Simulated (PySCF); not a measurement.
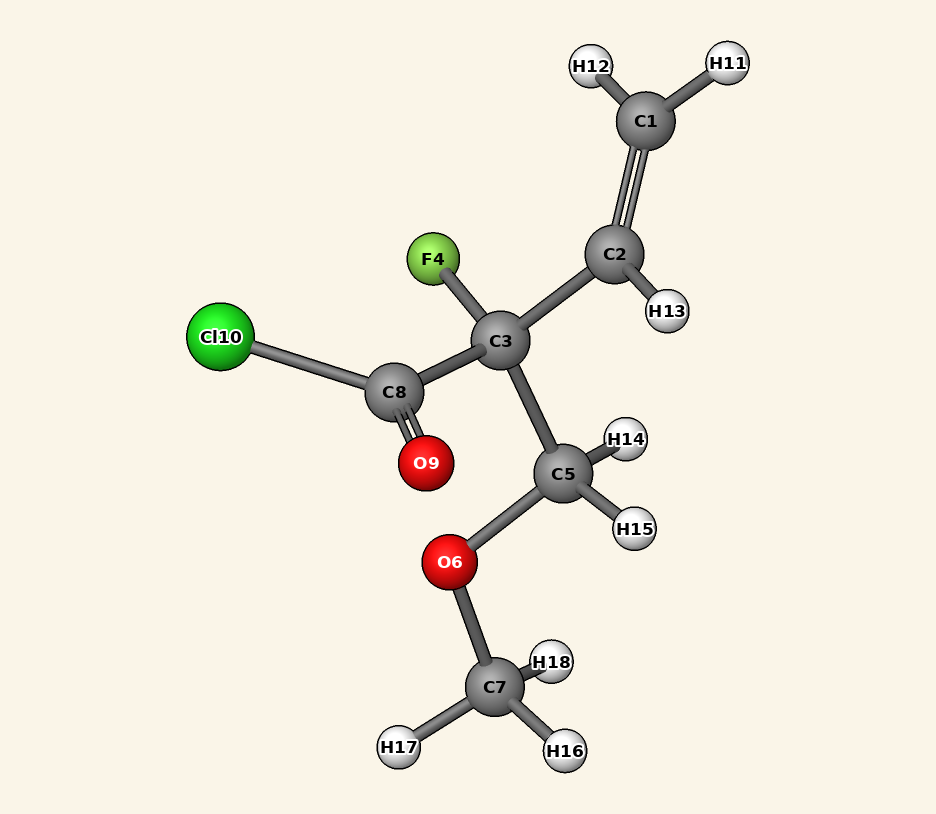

The questions are on isotropic NMR shieldings of the H atoms. The geometry was computed by an optimisation with GFN2-xTB. No frequency run is at hand to confirm it as a minimum. Method: GIAO PBE0/pcSseg-1 NMR shielding, non-relativistic, gas phase (PySCF 2.14.0).

> Which H atom is the most shielded (lowest chemical shift)?

H16 (28.49 ppm).

> Which H atom is the least shielded (highest chemical shift)?

H12 (25.63 ppm).

> How wide is the range of H shifts?

2.86 ppm.

List the isotropic NMR shieldings of the H atoms.

```json
{"atom": "H11", "σ (ppm)": "25.92"}
{"atom": "H12", "σ (ppm)": "25.63"}
{"atom": "H13", "σ (ppm)": "25.68"}
{"atom": "H14", "σ (ppm)": "28.14"}
{"atom": "H15", "σ (ppm)": "27.94"}
{"atom": "H16", "σ (ppm)": "28.49"}
{"atom": "H17", "σ (ppm)": "27.75"}
{"atom": "H18", "σ (ppm)": "28.41"}
```

The PBE0/pcSseg-1 NMR shielding run behind this (18 atoms in its input) took 3.4 min of wall time on one thread (processor not recorded).
